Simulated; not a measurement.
Run report: CH₇BNP (charge +1), geometry relaxation

The run: geometry relaxation of CH₇BNP, charge +1, multiplicity 2. Method and program: HF/3-21G, UHF.

The geometry was optimised with HF/3-21G.

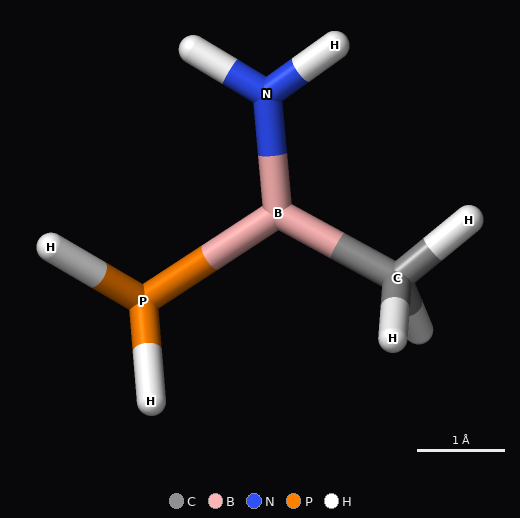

The starting structure (stick view, seen at a tilt). Bond lengths as drawn: B–C 1.58 Å, B–N 1.40 Å, B–P 1.98 Å, C–H 1.09 Å, H–N 1.00 Å and H–P 1.42 Å.

**Input file**
```yaml
crystal:
  periodic: [false, false, false]
  atoms:
    - {symbol: C, position_ang: [-1.100268, 0.935828, -0.126520]}
    - {symbol: B, position_ang: [-0.003097, -0.175676, 0.139520]}
    - {symbol: "N", position_ang: [0.421067, -0.498691, 1.437067]}
    - {symbol: P, position_ang: [0.703539, -1.199466, -1.396585]}
    - {symbol: H, position_ang: [-1.895514, 0.563589, -0.769235]}
    - {symbol: H, position_ang: [-1.555719, 1.303090, 0.790025]}
    - {symbol: H, position_ang: [-0.660199, 1.789768, -0.640623]}
    - {symbol: H, position_ang: [1.115117, -1.187723, 1.648416]}
    - {symbol: H, position_ang: [0.034830, -0.049731, 2.245249]}
    - {symbol: H, position_ang: [2.055753, -1.401586, -0.999020]}
    - {symbol: H, position_ang: [0.949992, -0.136303, -2.307493]}
basis:
  gaussian:
    orbitals: 3-21G.json
total_charge: 1
magnetization:
  spin_polarized: true
  initial_magnetization: 1
hamiltonian:
  xc: hf
relax: {}
```

Launch command:
```bash
dft run in.yaml --threads 1 --pin off --max-ram 3480MiB --events-out events.jsonl --progress --plain --runs-dir runs
```

**What the program printed**
```
The last accepted step is kept in runs//last_step.txt (removed where the run ends without a failure and the disk answers)
Functional definition: HF
  name "HF"
  exchange = exact_x
  correlation = 0
720 factors; integrals over basis functions are off by at most 4.6e-4 eV
mean field evaluation 1: about -12489.9275 eV, gradient 3.0e1 eV
mean field evaluation 2: about -12489.9228 eV, gradient 3.0e1 eV
mean field evaluation 4: about -12494.4099 eV, gradient 2.3e0 eV
mean field evaluation 8: about -12494.4717 eV, gradient 2.3e-3 eV
mean field evaluation 16: about -12493.3170 eV, gradient 7.3e-1 eV
mean field evaluation 32: about -12494.4715 eV, gradient 1.4e-2 eV
mean field -12494.47153895 eV, -459.1633599994 hartree, gradient 1.3e-5 eV, S^2 0.757985; 1 other end points of the search recorded, 0 dependent functions left out
the calculation of the forces begins
reference -12494.47153895 eV, -459.1633599994 hartree; 20, 19 occupied and 34, 35 virtual orbitals, 720 factors
relax step   1: F+E_penalty+E_count = -12494.47153895 eV  Δ(F+E_penalty+E_count) = +0.000e0 eV  max|allowed force component| = 2.799e0 eV/Å  Δτ_max = 0.0000 Å  (68 SCF iters, accepted)
these checks for a lower state are left out or cut short: starts, cluster_reference, orbital_swaps, neighbouring_geometries, increment
720 factors; integrals over basis functions are off by at most 4.6e-4 eV
mean field -12495.01690439 eV, -459.1834018096 hartree, gradient 5.4e-5 eV, S^2 0.760874; 0 other end points of the search recorded, 0 dependent functions left out
the calculation of the forces begins
reference -12495.01690439 eV, -459.1834018096 hartree; 20, 19 occupied and 34, 35 virtual orbitals, 720 factors
relax step   2: F+E_penalty+E_count = -12495.01690439 eV  Δ(F+E_penalty+E_count) = -5.454e-1 eV  max|allowed force component| = 1.148e0 eV/Å  Δτ_max = 0.1948 Å  (36 SCF iters, accepted)
these checks for a lower state are left out or cut short: starts, cluster_reference, orbital_swaps, neighbouring_geometries, increment
720 factors; integrals over basis functions are off by at most 4.6e-4 eV
mean field -12495.14993735 eV, -459.1882906808 hartree, gradient 5.8e-5 eV, S^2 0.762043; 0 other end points of the search recorded, 0 dependent functions left out
the calculation of the forces begins
reference -12495.14993735 eV, -459.1882906808 hartree; 20, 19 occupied and 34, 35 virtual orbitals, 720 factors
relax step   3: F+E_penalty+E_count = -12495.14993735 eV  Δ(F+E_penalty+E_count) = -1.330e-1 eV  max|allowed force component| = 8.859e-1 eV/Å  Δτ_max = 0.1205 Å  (32 SCF iters, accepted)
these checks for a lower state are left out or cut short: starts, cluster_reference, orbital_swaps, neighbouring_geometries, increment
720 factors; integrals over basis functions are off by at most 4.6e-4 eV
mean field -12495.22266589 eV, -459.1909634053 hartree, gradient 5.8e-5 eV, S^2 0.764073; 0 other end points of the search recorded, 0 dependent functions left out
the calculation of the forces begins
reference -12495.22266589 eV, -459.1909634053 hartree; 20, 19 occupied and 34, 35 virtual orbitals, 720 factors
relax step   4: F+E_penalty+E_count = -12495.22266589 eV  Δ(F+E_penalty+E_count) = -7.273e-2 eV  max|allowed force component| = 1.023e0 eV/Å  Δτ_max = 0.2000 Å  (32 SCF iters, accepted)
these checks for a lower state are left out or cut short: starts, cluster_reference, orbital_swaps, neighbouring_geometries, increment
720 factors; integrals over basis functions are off by at most 4.5e-4 eV
mean field evaluation 64: about -12495.2373 eV, gradient 5.5e-5 eV
mean field -12495.23732464 eV, -459.1915021046 hartree, gradient 5.5e-5 eV, S^2 0.765128; 0 other end points of the search recorded, 0 dependent functions left out
the calculation of the forces begins
reference -12495.23732464 eV, -459.1915021046 hartree; 20, 19 occupied and 34, 35 virtual orbitals, 720 factors
relax step   5: F+E_penalty+E_count = -12495.23732464 eV  Δ(F+E_penalty+E_count) = -1.466e-2 eV  max|allowed force component| = 3.569e-1 eV/Å  Δτ_max = 0.2000 Å  (35 SCF iters, accepted)
these checks for a lower state are left out or cut short: starts, cluster_reference, orbital_swaps, neighbouring_geometries, increment
720 factors; integrals over basis functions are off by at most 4.5e-4 eV
mean field -12495.24253443 eV, -459.1916935607 hartree, gradient 5.6e-5 eV, S^2 0.764968; 0 other end points of the search recorded, 0 dependent functions left out
the calculation of the forces begins
reference -12495.24253443 eV, -459.1916935607 hartree; 20, 19 occupied and 34, 35 virtual orbitals, 720 factors
relax step   6: F+E_penalty+E_count = -12495.24253443 eV  Δ(F+E_penalty+E_count) = -5.210e-3 eV  max|allowed force component| = 2.909e-1 eV/Å  Δτ_max = 0.0398 Å  (29 SCF iters, accepted)
these checks for a lower state are left out or cut short: starts, cluster_reference, orbital_swaps, neighbouring_geometries, increment
720 factors; integrals over basis functions are off by at most 4.5e-4 eV
mean field -12495.25826625 eV, -459.1922716945 hartree, gradient 6.2e-5 eV, S^2 0.765064; 0 other end points of the search recorded, 0 dependent functions left out
the calculation of the forces begins
reference -12495.25826625 eV, -459.1922716945 hartree; 20, 19 occupied and 34, 35 virtual orbitals, 720 factors
relax step   7: F+E_penalty+E_count = -12495.25826625 eV  Δ(F+E_penalty+E_count) = -1.573e-2 eV  max|allowed force component| = 1.188e-1 eV/Å  Δτ_max = 0.1265 Å  (37 SCF iters, accepted)
these checks for a lower state are left out or cut short: starts, cluster_reference, orbital_swaps, neighbouring_geometries, increment
720 factors; integrals over basis functions are off by at most 4.5e-4 eV
mean field -12495.26248283 eV, -459.1924266510 hartree, gradient 5.6e-5 eV, S^2 0.765133; 0 other end points of the search recorded, 0 dependent functions left out
the calculation of the forces begins
reference -12495.26248283 eV, -459.1924266510 hartree; 20, 19 occupied and 34, 35 virtual orbitals, 720 factors
relax step   8: F+E_penalty+E_count = -12495.26248283 eV  Δ(F+E_penalty+E_count) = -4.217e-3 eV  max|allowed force component| = 3.012e-2 eV/Å  Δτ_max = 0.0380 Å  (29 SCF iters, accepted)
these checks for a lower state are left out or cut short: starts, cluster_reference, orbital_swaps, neighbouring_geometries, increment
720 factors; integrals over basis functions are off by at most 4.5e-4 eV
mean field -12495.26278106 eV, -459.1924376107 hartree, gradient 5.8e-5 eV, S^2 0.765141; 0 other end points of the search recorded, 0 dependent functions left out
the calculation of the forces begins
reference -12495.26278106 eV, -459.1924376107 hartree; 20, 19 occupied and 34, 35 virtual orbitals, 720 factors
relax step   9: F+E_penalty+E_count = -12495.26278106 eV  Δ(F+E_penalty+E_count) = -2.982e-4 eV  max|allowed force component| = 6.945e-3 eV/Å  Δτ_max = 0.0190 Å  (28 SCF iters, accepted)
these checks for a lower state are left out or cut short: starts, cluster_reference, orbital_swaps, neighbouring_geometries, increment
720 factors; integrals over basis functions are off by at most 4.5e-4 eV
mean field -12495.26281890 eV, -459.1924390014 hartree, gradient 6.2e-5 eV, S^2 0.765139; 0 other end points of the search recorded, 0 dependent functions left out
the calculation of the forces begins
reference -12495.26281890 eV, -459.1924390014 hartree; 20, 19 occupied and 34, 35 virtual orbitals, 720 factors
relax step  10: F+E_penalty+E_count = -12495.26281890 eV  Δ(F+E_penalty+E_count) = -3.784e-5 eV  max|allowed force component| = 7.840e-3 eV/Å  Δτ_max = 0.0107 Å  (30 SCF iters, accepted)
720 factors; integrals over basis functions are off by at most 4.5e-4 eV
mean field evaluation 96: about -12491.0128 eV, gradient 3.0e1 eV
```

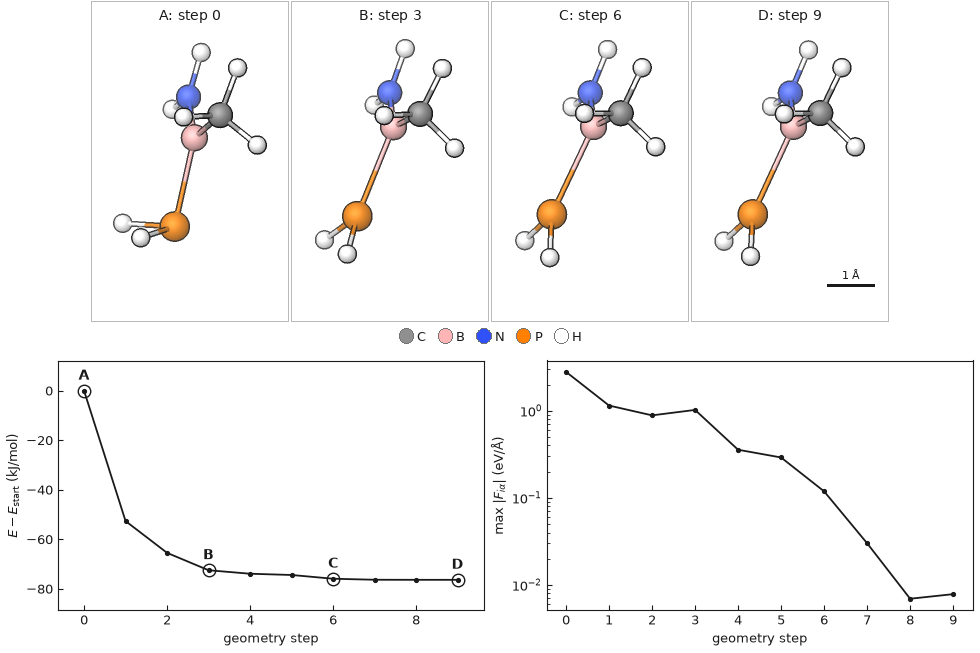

Frames of the relaxation (ball-and-stick view, seen at a tilt) above the curves, on which the letters mark them (the first geometry is step 0 here and step 1 in the log).

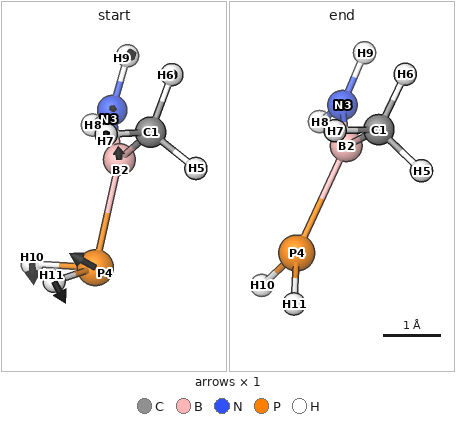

Before (left) and after (right) the relaxation, at one scale (ball-and-stick view, seen at a tilt). The black arrows give the displacements, at true length. After 9 geometry steps the energy has fallen by 76.3 kJ/mol. The largest force component goes from 2.8 to 0.0078 eV/Å. P4 moves most after the best rigid fit: 0.55 Å. Largest moves by element: P 0.55 Å, H 0.45 Å, B 0.25 Å, N 0.11 Å, C 0.06 Å. Among the contacts that change: B2–P4 1.977 → 2.097 Å, C1–B2 1.584 → 1.554 Å, B2–N3 1.403 → 1.374 Å, P4–H10 1.424 → 1.399 Å. Among the angles that change: B2–P4–H10 101.3° → 127.8°, B2–P4–H11 99.9° → 123.2°, C1–B2–N3 121.8° → 134.1°. (Atoms are counted from 1 in the order of the input.)

```
mean field -12495.26281890 eV, -459.1924390014 hartree, gradient 6.3e-5 eV, S^2 0.765139; 1 other end points of the search recorded, 0 dependent functions left out
the calculation of the forces begins
reference -12495.26281890 eV, -459.1924390014 hartree; 20, 19 occupied and 34, 35 virtual orbitals, 720 factors
Total energy: -12495.26281890 eV, -459.1924390014 hartree
Atom 0 at    -1.127760     0.987933    -0.111235 Å, force    -0.000826     0.005695    -0.003047 eV/Å
Atom 1 at    -0.026857    -0.016843     0.328130 Å, force     0.001256     0.004347    -0.003516 eV/Å
Atom 2 at     0.389256    -0.508484     1.541758 Å, force    -0.002646    -0.007841     0.001594 eV/Å
Atom 3 at     1.063826    -0.780470    -1.292537 Å, force     0.000150    -0.000486     0.001420 eV/Å
Atom 4 at    -1.841668     0.539779    -0.799612 Å, force     0.001355    -0.004282    -0.001855 eV/Å
Atom 5 at    -1.689770     1.347767     0.745988 Å, force     0.004078     0.002566    -0.000318 eV/Å
Atom 6 at    -0.704615     1.859039    -0.608887 Å, force    -0.005024    -0.001399     0.002185 eV/Å
Atom 7 at     1.127987    -1.166438     1.708059 Å, force     0.001275     0.001810    -0.000340 eV/Å
Atom 8 at    -0.065995    -0.207939     2.388579 Å, force     0.000916    -0.000343     0.004522 eV/Å
Atom 9 at     2.125520    -1.691090    -1.259957 Å, force     0.000649    -0.001089     0.000789 eV/Å
Atom 10 at     0.815578    -0.420157    -2.619485 Å, force    -0.001182     0.001023    -0.001435 eV/Å
Dipole moment:     0.377342    -0.315440    -0.090207 e Å
```

**Trajectory as extended XYZ (Å, eV, eV/Å), 10 frames, from step=1 to step=10**
```
11
Properties=species:S:1:pos:R:3:forces:R:3 step=1 energy=-12494.47154
C    -1.1003    0.9358   -0.1265    0.4487  -0.3188  -0.6956
B    -0.0031   -0.1757    0.1395   -2.0770   0.4974   2.7993
N     0.4211   -0.4987    1.4371    0.3781  -0.4064  -1.6849
P     0.7035   -1.1995   -1.3966    1.7858   1.5452   0.1897
H    -1.8955    0.5636   -0.7692   -0.0668   0.0680   0.0172
H    -1.5557    1.3031    0.7900    0.1933  -0.1434  -0.0205
H    -0.6602    1.7898   -0.6406   -0.1009   0.1042   0.0155
H     1.1151   -1.1877    1.6484    0.0055  -0.1744   0.2984
H     0.0348   -0.0497    2.2452    0.0328   0.2805   0.0211
H     2.0558   -1.4016   -0.9990   -0.2376  -0.7815  -0.4370
H     0.9500   -0.1363   -2.3075   -0.3620  -0.6708  -0.5032
11
Properties=species:S:1:pos:R:3:forces:R:3 step=2 energy=-12495.01690
C    -1.1407    0.9447   -0.1352    0.0074  -0.5372   0.0055
B    -0.1426   -0.2124    0.2345    0.2557   1.0126   0.7436
N     0.4084   -0.5143    1.4731   -0.2993  -0.2252  -0.5746
P     0.8194   -1.0549   -1.3362    1.1482   0.3708  -0.5358
H    -1.9438    0.5950   -0.7797   -0.0873   0.0941   0.0334
H    -1.5800    1.3276    0.7792   -0.1570   0.1080  -0.0385
H    -0.6616    1.7824   -0.6446    0.0683  -0.1563   0.0645
H     1.0868   -1.2314    1.6566   -0.0330   0.0496   0.1433
H     0.1109   -0.0126    2.2962    0.0218  -0.1198  -0.0659
H     2.1556   -1.5176   -1.0648   -0.7494   0.0507  -0.2651
H     0.9532   -0.1633   -2.4584   -0.1757  -0.6472   0.4897
11
Properties=species:S:1:pos:R:3:forces:R:3 step=3 energy=-12495.14994
C    -1.1489    0.9636   -0.1194    0.2125  -0.2671  -0.0361
B    -0.0823   -0.1241    0.2580   -0.1300   0.3489   0.7219
N     0.3952   -0.5121    1.5021   -0.0886   0.0981  -0.5031
P     0.8830   -1.0019   -1.3272    0.8859   0.2874  -0.5810
H    -1.9232    0.5831   -0.7831    0.0156   0.0131   0.0372
H    -1.6338    1.3316    0.7801   -0.0456   0.0149  -0.0393
H    -0.6926    1.8206   -0.6153   -0.0145  -0.0426   0.0142
H     1.0963   -1.2098    1.6762   -0.0704   0.0441   0.1072
H     0.0507   -0.0644    2.3407    0.0299  -0.1718  -0.1604
H     2.1765   -1.5989   -1.1446   -0.6997   0.1972  -0.1534
H     0.9447   -0.2447   -2.5468   -0.0952  -0.5221   0.5928
11
Properties=species:S:1:pos:R:3:forces:R:3 step=4 energy=-12495.22267
C    -1.1130    0.9628   -0.1149   -0.1744   0.1951   0.3656
B    -0.0161   -0.0434    0.3380   -0.4433   0.3952  -0.7523
N     0.4048   -0.5013    1.5461    0.2425  -0.4123   1.0229
P     0.9695   -0.8216   -1.3262    0.3143  -0.2930   0.3917
H    -1.8113    0.5058   -0.8066   -0.1237  -0.0991  -0.0978
H    -1.7030    1.3487    0.7220    0.2238  -0.1420  -0.1640
H    -0.6859    1.8206   -0.6243    0.0696   0.1226  -0.0422
H     1.0868   -1.2054    1.7644    0.1207   0.0263  -0.3149
H    -0.0114   -0.1475    2.3944   -0.1282   0.1094  -0.1245
H     2.0961   -1.6527   -1.2559   -0.0356   0.0143  -0.1072
H     0.8490   -0.3231   -2.6163   -0.0657   0.0835  -0.1772
11
Properties=species:S:1:pos:R:3:forces:R:3 step=5 energy=-12495.23733
C    -1.1180    0.9974   -0.1099   -0.1928  -0.2327  -0.2353
B    -0.0385   -0.0292    0.3263    0.1920   0.0823   0.1890
N     0.3800   -0.5160    1.5428    0.1193  -0.1382   0.1276
P     1.0470   -0.8084   -1.2834    0.0240   0.0916  -0.1552
H    -1.8441    0.5559   -0.7942    0.0189   0.0762   0.0443
H    -1.6696    1.3762    0.7435    0.0023   0.0271   0.0497
H    -0.6775    1.8509   -0.6230    0.0177  -0.0018   0.0429
H     1.1988   -1.0794    1.7207   -0.3569   0.0390  -0.0425
H    -0.1422   -0.2981    2.3800    0.1845   0.0757  -0.0885
H     2.1472   -1.6737   -1.2776   -0.0236  -0.0043   0.0489
H     0.7823   -0.4325   -2.6045    0.0147  -0.0148   0.0192
11
Properties=species:S:1:pos:R:3:forces:R:3 step=6 energy=-12495.24253
C    -1.1328    1.0070   -0.1041   -0.1242  -0.2149  -0.1723
B    -0.0495   -0.0132    0.3349    0.2909  -0.0257   0.0049
N     0.3843   -0.5160    1.5373    0.0507  -0.0839   0.1191
P     1.0714   -0.8058   -1.2938   -0.1792   0.2172   0.0246
H    -1.8543    0.5655   -0.7906   -0.0046   0.0320   0.0244
H    -1.6874    1.3799    0.7510    0.0029   0.0201   0.0360
H    -0.6973    1.8644   -0.6125    0.0411   0.0250   0.0274
H     1.1918   -1.0952    1.7032   -0.2521   0.0201  -0.0688
H    -0.1202   -0.2949    2.3816    0.0987   0.0794   0.0203
H     2.1500   -1.6923   -1.2652    0.0448  -0.0510   0.0178
H     0.8094   -0.4565   -2.6210    0.0310  -0.0184  -0.0337
11
Properties=species:S:1:pos:R:3:forces:R:3 step=7 energy=-12495.25827
C    -1.1355    0.9802   -0.1106    0.0864   0.1136   0.0543
B    -0.0283   -0.0205    0.3261   -0.1188   0.0548  -0.0978
N     0.3906   -0.5049    1.5416   -0.0357   0.0330  -0.0943
P     1.0758   -0.7599   -1.3011    0.0149  -0.0705   0.0620
H    -1.8558    0.5501   -0.8041    0.0577  -0.0384   0.0291
H    -1.6878    1.3347    0.7547   -0.0514   0.0003  -0.0042
H    -0.7058    1.8583   -0.5928   -0.0366  -0.0215  -0.0191
H     1.1177   -1.1742    1.7013    0.0943  -0.0378   0.0676
H    -0.0522   -0.1884    2.3896   -0.0075  -0.0457  -0.0087
H     2.1107   -1.6991   -1.2447    0.0212  -0.0068  -0.0227
H     0.8361   -0.4331   -2.6391   -0.0244   0.0190   0.0340
11
Properties=species:S:1:pos:R:3:forces:R:3 step=8 energy=-12495.26248
C    -1.1279    0.9905   -0.1119   -0.0144  -0.0243   0.0010
B    -0.0283   -0.0147    0.3303    0.0301   0.0139   0.0028
N     0.3927   -0.5075    1.5422   -0.0172   0.0091  -0.0006
P     1.0619   -0.7804   -1.2914   -0.0027  -0.0008   0.0053
H    -1.8231    0.5460   -0.8219   -0.0137   0.0194   0.0188
H    -1.7076    1.3343    0.7401   -0.0080  -0.0143  -0.0026
H    -0.7037    1.8729   -0.5873    0.0216   0.0000  -0.0117
H     1.1338   -1.1642    1.7033   -0.0039   0.0002   0.0048
H    -0.0583   -0.2088    2.3922    0.0038  -0.0031  -0.0086
H     2.1227   -1.6923   -1.2548   -0.0032   0.0040  -0.0100
H     0.8033   -0.4328   -2.6200    0.0076  -0.0043   0.0008
11
Properties=species:S:1:pos:R:3:forces:R:3 step=9 energy=-12495.26278
C    -1.1276    0.9889   -0.1110    0.0022   0.0016  -0.0069
B    -0.0257   -0.0147    0.3287   -0.0043  -0.0045   0.0002
N     0.3901   -0.5080    1.5418    0.0019   0.0014  -0.0021
P     1.0644   -0.7795   -1.2923    0.0007   0.0013   0.0004
H    -1.8347    0.5423   -0.8073   -0.0030  -0.0010   0.0007
H    -1.6965    1.3417    0.7444    0.0011  -0.0003   0.0041
H    -0.7044    1.8646   -0.6001    0.0001   0.0027  -0.0028
H     1.1303   -1.1646    1.7067   -0.0022   0.0006   0.0042
H    -0.0652   -0.2087    2.3892    0.0031  -0.0029   0.0014
H     2.1242   -1.6923   -1.2589   -0.0002   0.0003  -0.0006
H     0.8106   -0.4267   -2.6204    0.0006   0.0007   0.0014
11
Properties=species:S:1:pos:R:3:forces:R:3 step=10 energy=-12495.26282
C    -1.1278    0.9879   -0.1112   -0.0008   0.0057  -0.0030
B    -0.0269   -0.0168    0.3281    0.0013   0.0043  -0.0035
N     0.3893   -0.5085    1.5418   -0.0026  -0.0078   0.0016
P     1.0638   -0.7805   -1.2925    0.0001  -0.0005   0.0014
H    -1.8417    0.5398   -0.7996    0.0014  -0.0043  -0.0019
H    -1.6898    1.3478    0.7460    0.0041   0.0026  -0.0003
H    -0.7046    1.8590   -0.6089   -0.0050  -0.0014   0.0022
H     1.1280   -1.1664    1.7081    0.0013   0.0018  -0.0003
H    -0.0660   -0.2079    2.3886    0.0009  -0.0003   0.0045
H     2.1255   -1.6911   -1.2600    0.0006  -0.0011   0.0008
H     0.8156   -0.4202   -2.6195   -0.0012   0.0010  -0.0014
```

**Summary**

| quantity | value |
| --- | --- |
| outcome | converged |
| total energy | −459.192439 hartree |
| basis functions | 54 |
| largest force | 0.008 eV/Å |
| ⟨S²⟩ | 0.765 |
| SCF solution under orbital rotations | stable |
| hardware | 1 thread of Arm Neoverse V1, 112 GiB of memory available, shared host |
| wall time | 16 s |
| peak memory | 0.14 GiB |
